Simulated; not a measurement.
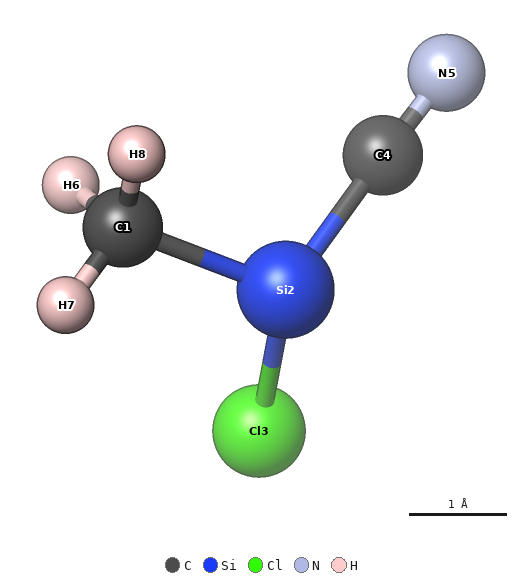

*The structure (ball-and-stick view, seen at a tilt; atoms are numbered from 1 in the order of the input).*

Bond lengths as drawn: Cl–Si 2.19 Å, C–H 1.08 to 1.09 Å, C–N 1.15 Å and C–Si 1.86 to 1.90 Å.

**Frequency calculation of C2H3ClNSi**

- system: C2H3ClNSi, multiplicity 2, SMILES C[Si](Cl)C#N
- method: HF/3-21G, UHF

The geometry was optimised with HF/3-21G. Figures and captions count atoms from 1; the log counts them from 0 in places.

Input file
```yaml
crystal:
  periodic: [false, false, false]
  atoms:
    - {symbol: C, position_ang: [-0.733776, -0.553443, 0.793854]}
    - {symbol: Si, position_ang: [0.573568, 0.700122, 0.222900]}
    - {symbol: Cl, position_ang: [2.576630, -0.121307, 0.526595]}
    - {symbol: C, position_ang: [0.392738, 1.028626, -1.598027]}
    - {symbol: "N", position_ang: [0.261758, 1.286414, -2.707912]}
    - {symbol: H, position_ang: [-0.616382, -1.486792, 0.253051]}
    - {symbol: H, position_ang: [-0.636129, -0.750112, 1.854100]}
    - {symbol: H, position_ang: [-1.726209, -0.160507, 0.599739]}
basis:
  gaussian:
    orbitals: 3-21G.json
magnetization:
  spin_polarized: true
  initial_magnetization: 1
hamiltonian:
  xc: hf
phonons:
  temperatures: {t_min: 298.15, t_max: 298.15, t_step: 1}
```

Command:
```bash
dft run in.yaml --threads 1 --pin off --max-ram 3480MiB --events-out events.jsonl --progress --plain --runs-dir runs
```

Output
```
Functional definition: HF
  name "HF"
  exchange = exact_x
  correlation = 0
804 factors; integrals over basis functions are off by at most 5.4e-4 eV
mean field evaluation 1: about -23831.8995 eV, gradient 2.2e1 eV
mean field evaluation 2: about -23832.0785 eV, gradient 2.2e1 eV
mean field evaluation 4: about -23835.1432 eV, gradient 3.0e0 eV
mean field evaluation 8: about -23835.2531 eV, gradient 2.3e-1 eV
mean field evaluation 16: about -23835.2629 eV, gradient 1.1e-3 eV
mean field evaluation 32: about -23834.3020 eV, gradient 4.8e0 eV
mean field -23835.26291682 eV, -875.9297560717 hartree, gradient 2.0e-5 eV, S^2 0.795235; 0 other end points of the search recorded, 0 dependent functions left out
the calculation of the forces begins
reference -23835.26291682 eV, -875.9297560717 hartree; 27, 26 occupied and 32, 33 virtual orbitals, 804 factors
these checks for a lower state are left out or cut short: stability, starts, cluster_reference, orbital_swaps, neighbouring_geometries, increment
804 factors; integrals over basis functions are off by at most 5.4e-4 eV
mean field evaluation 64: about -23835.2628 eV, gradient 1.9e-3 eV
mean field -23835.26276830 eV, -875.9297506138 hartree, gradient 2.2e-6 eV, S^2 0.795194; 0 other end points of the search recorded, 0 dependent functions left out
[... from here on the field's lines of each further geometry are left out, up to the last ...]
the calculation of the forces begins
reference -23835.26289754 eV, -875.9297553632 hartree; 27, 26 occupied and 32, 33 virtual orbitals, 804 factors
these checks for a lower state are left out or cut short: stability, starts, cluster_reference, orbital_swaps, neighbouring_geometries, increment
804 factors; integrals over basis functions are off by at most 5.4e-4 eV
mean field -23835.26289776 eV, -875.9297553712 hartree, gradient 2.2e-6 eV, S^2 0.795232; 0 other end points of the search recorded, 0 dependent functions left out
the calculation of the forces begins
reference -23835.26289776 eV, -875.9297553712 hartree; 27, 26 occupied and 32, 33 virtual orbitals, 804 factors
Total energy: -23835.26291682 eV, -875.9297560717 hartree
Atom 0 at    -0.733776    -0.553443     0.793854 Å, force     0.000531    -0.000462     0.000958 eV/Å
Atom 1 at     0.573568     0.700122     0.222900 Å, force    -0.000484     0.000771    -0.000719 eV/Å
Atom 2 at     2.576630    -0.121307     0.526595 Å, force    -0.000421    -0.000224    -0.000049 eV/Å
Atom 3 at     0.392738     1.028626    -1.598027 Å, force     0.000614     0.000038     0.000495 eV/Å
Atom 4 at     0.261758     1.286414    -2.707912 Å, force    -0.000251    -0.000030    -0.000255 eV/Å
Atom 5 at    -0.616382    -1.486792     0.253051 Å, force     0.000029    -0.000183    -0.000047 eV/Å
Atom 6 at    -0.636129    -0.750112     1.854100 Å, force    -0.000456    -0.000192    -0.000330 eV/Å
Atom 7 at    -1.726209    -0.160507     0.599739 Å, force     0.000437     0.000282    -0.000053 eV/Å
Dipole moment:    -0.684094     0.009531     0.602770 e Å
Vibrations: 132.85 135.91 171.99 197.19 414.12 455.21 495.10 629.75 761.72 945.80 964.88 1479.75 1611.27 1617.39 2302.21 3194.09 3270.27 3288.28 cm⁻¹, zero-point energy 1.368027 eV
```

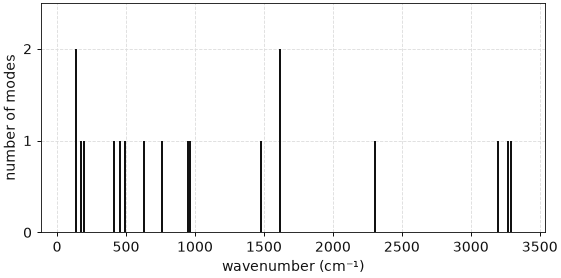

*Harmonic vibrational wavenumbers from the force constants; neighbouring modes closer than 14 cm⁻¹ are counted in one stick.*

18 modes from 133 to 3288 cm⁻¹, none imaginary.

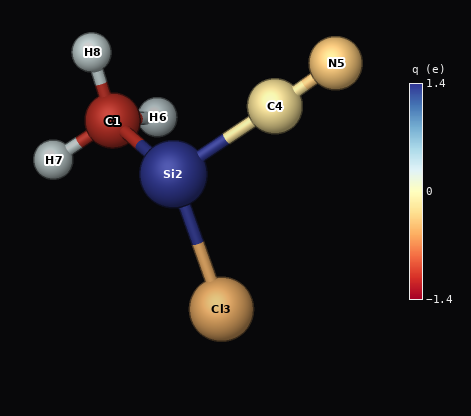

*Mulliken charges, as the colour of each atom (ball-and-stick view, seen at a tilt; atoms are numbered from 1 in the order of the input; Mulliken charges depend strongly on the basis).*

By element: C −1.08 to −0.20, Si +1.37, Cl −0.48, N −0.39 and H +0.25 to +0.27 e.

Key numbers

```csv
quantity,value
outcome,converged
total energy,−875.929756 hartree
basis functions,59
largest force,0.001 eV/Å
⟨S²⟩,0.795
zero-point energy,0.050274 hartree
dipole moment,4.38 D
"wavenumbers, lowest and highest",133 and 3288 cm⁻¹
hardware,"1 thread of Arm Neoverse V1, 24 GiB of memory available, shared host"
wall time,55 s
peak memory,0.17 GiB
```
